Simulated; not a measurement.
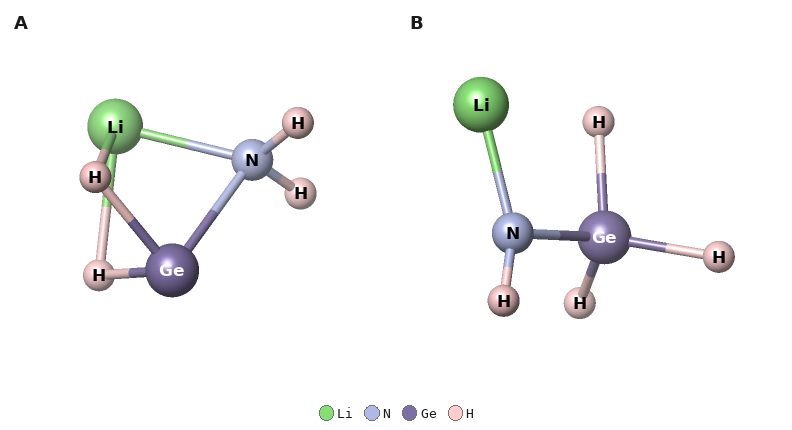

2 stationary structures of one formula. Geometries: PBE0-D4/def2-TZVP. Electronic energies: ωB97M-V/def2-TZVPP, without zero-point energy. No frequency run is at hand to confirm each as a minimum. Each is one conformer, not always the lowest.

Which structure is the most stable?

A is lowest (Cs); B lies 0.790 eV above it (Cs).

Cost: two timed runs behind this (wB97M-V/def2-TZVPP; inputs of 7 atoms) took 8.5 s of wall time each, on 2 threads of Arm Neoverse V1. The hosts were shared, so the times are rough. The program was a development build.
